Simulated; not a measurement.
**Db²⁺: atomic calculation**

The Db²⁺ ion in the configuration [Rn] 5f11.5 6d2 7s1.5 7p2 (5f5/2: 6, 5f7/2: 5.5, 6d3/2: 2, 7p1/2: 2). Computed at this level: Dirac Kohn-Sham, PBE, spin-unpolarised, spherical densities, finite nucleus (the in-house radial solver).

### The program's output
```
1s1/2   1   2.0000       -5920.91985135
2s1/2   1   2.0000       -1167.82941305
2p1/2   1   2.0000       -1133.99000639
2p3/2   1   4.0000        -855.75900748
3s1/2   1   2.0000        -308.01113205
3p1/2   1   2.0000        -291.89116219
3p3/2   1   4.0000        -225.62366032
3d3/2   1   4.0000        -200.35241922
3d5/2   1   6.0000        -188.15695203
4s1/2   1   2.0000         -85.58819086
4p1/2   1   2.0000         -77.90760886
4p3/2   1   4.0000         -59.52429979
4d3/2   1   4.0000         -47.48517816
4d5/2   1   6.0000         -44.32722279
4f5/2   1   6.0000         -28.47812669
4f7/2   1   8.0000         -27.57592767
5s1/2   1   2.0000         -21.68325056
5p1/2   1   2.0000         -18.39237609
5p3/2   1   4.0000         -13.40033937
5d3/2   1   4.0000          -8.58132023
5d5/2   1   6.0000          -7.84607111
5f5/2   1   6.0000          -2.34022005
5f7/2   1   5.5000          -2.20602924
6s1/2   1   2.0000          -4.34686539
6p1/2   1   2.0000          -3.25018581
6p3/2   1   4.0000          -2.29572470
6d3/2   1   2.0000          -1.03841344
6d5/2   1   0.0000          -0.95612508
7s1/2   1   1.5000          -0.94043691
7p1/2   1   2.0000          -0.68375077
7p3/2   1   0.0000          -0.54617103
Etot -39715.517993869
Ekin 53123.37828572587
Encl -106545.06521870499
Eh 14321.307893377478
Exc -615.1389542673585
err 1.1733194722759506e-08
it 15
```

### Slater integrals of the outer shells (hartree)

| integral | value |
| --- | --- |
| F0(7p1/2,7p1/2) | 0.3098 |
| F2(7p1/2,7p1/2) | 0.1718 |
| F0(7p1/2,7s1/2) | 0.3303 |
| G1(7p1/2,7s1/2) | 0.2225 |
| F0(7p1/2,6d3/2) | 0.3613 |
| F2(7p1/2,6d3/2) | 0.1536 |
| G1(7p1/2,6d3/2) | 0.1002 |
| G3(7p1/2,6d3/2) | 0.0746 |
| F0(7p1/2,5f7/2) | 0.3960 |
| F2(7p1/2,5f7/2) | 0.0760 |
| G2(7p1/2,5f7/2) | 0.0185 |
| G4(7p1/2,5f7/2) | 0.0170 |
| F0(7p1/2,6d5/2) | 0.3573 |
| F2(7p1/2,6d5/2) | 0.1588 |
| G1(7p1/2,6d5/2) | 0.1169 |
| G3(7p1/2,6d5/2) | 0.0844 |
| F0(7s1/2,7s1/2) | 0.3573 |
| F0(7s1/2,6d3/2) | 0.4023 |
| G2(7s1/2,6d3/2) | 0.1298 |
| F0(7s1/2,5f7/2) | 0.4512 |

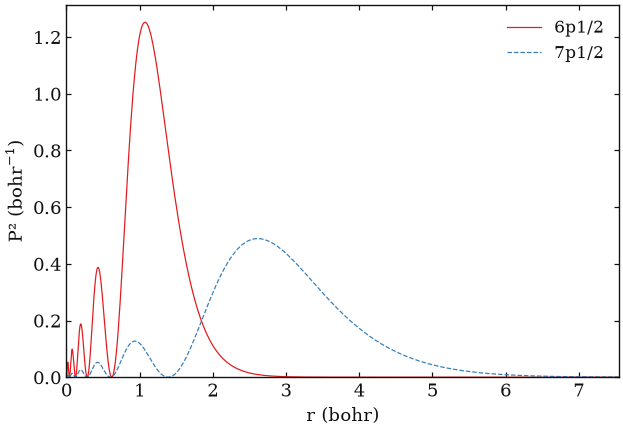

*The radial probability densities P² (large components) of 6p1/2 and 7p1/2.*

6p1/2: outer maximum at 1.07 bohr, ⟨r⟩ = 1.17 bohr, 4 nodes, eigenvalue −88.4 eV; 7p1/2: outer maximum at 2.61 bohr, ⟨r⟩ = 2.91 bohr, 5 nodes, eigenvalue −18.6 eV. The innermost lobes are too small to be seen at this scale.

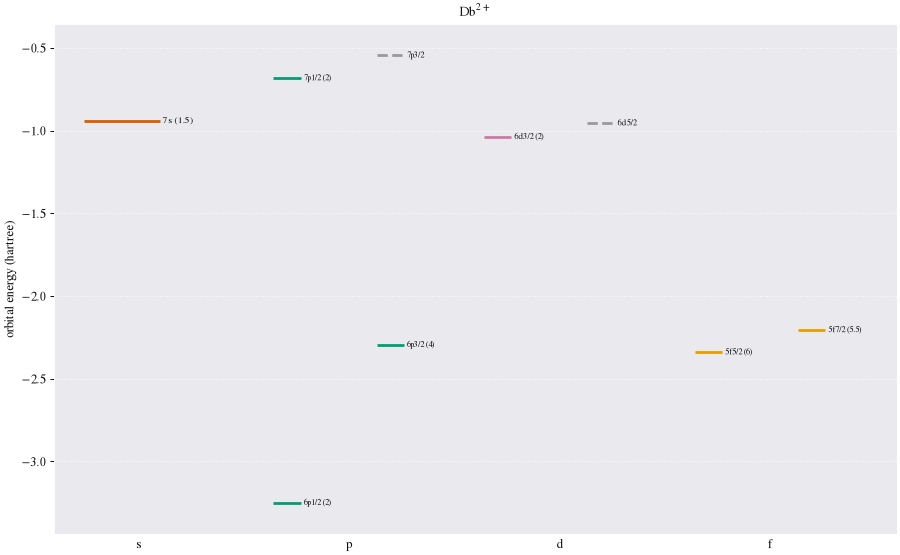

*The outer levels are drawn by angular momentum (occupations in brackets, the lower j at the left of each column, empty levels dashed).*

The highest occupied level is 7p1/2 at −0.684 hartree. From the top down the occupied levels run 7p1/2 (−0.684 hartree), 7s (−0.940 hartree), 6d3/2 (−1.04 hartree), 5f7/2 (−2.21 hartree), 6p3/2 (−2.30 hartree), 5f5/2 (−2.34 hartree), 6p1/2 (−3.25 hartree). The lowest empty level drawn is 6d5/2 at −0.956 hartree, below the highest occupied one, so this filling isn't the aufbau one. Spin-orbit splittings: 7p 0.138 hartree, 6d 0.0823 hartree, 5f 0.134 hartree, 6p 0.954 hartree. The order isn't aufbau: the empty 6d5/2 level lies under the highest occupied one.

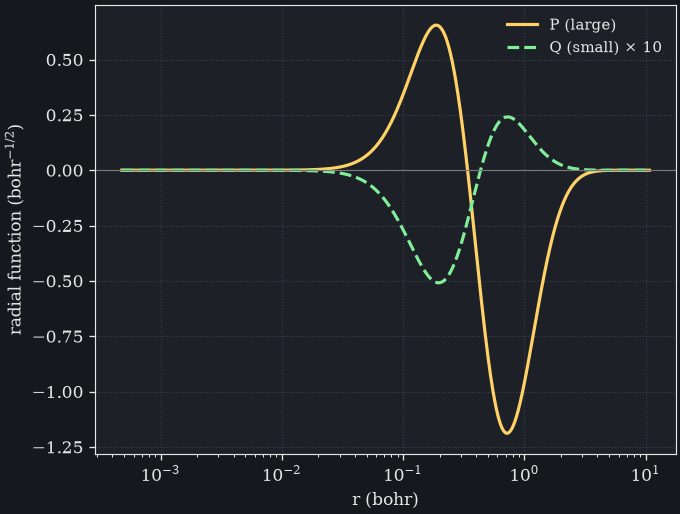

*The large and small radial components of one occupied spinor.*

It is 5f7/2. The spinor has κ = −4: the large component has l = 3 and 1 radial node (r = 0.340 bohr), the small one has l = 4. The small component carries 0.077 % of the norm; ⟨r⟩ = 0.864 bohr and the eigenvalue is −60.0 eV. The nodes of P give n − l − 1 and its extent picks the shell; Q has as many nodes as P for κ < 0 and one more for κ > 0.

### Input file
```
Z 105
configuration [Rn] 5f11.5 6d2 7s1.5 7p2
relativity Dirac
functional pbe,pbe
spin unpolarised
j_filling energy
nucleus finite rms 5.9599 fm
c 137.035999084
```

Energies in input and log are in hartree, lengths in bohr (the nuclear radius in fm).

### Key numbers

```
                       quantity                      value
                        outcome                  converged
                   total energy        −39715.5180 hartree
                 kinetic energy         53123.3783 hartree
        electron–nucleus energy       −106545.0652 hartree
                 Hartree energy         14321.3079 hartree
    exchange–correlation energy        −615.138954 hartree
radius at density 0.001 e/bohr³                  4.47 bohr
                 SCF iterations                         15
                       hardware  1 CPU thread, shared host
```

Timing: the run behind this took 0.24 s of wall time on one thread (processor not recorded).
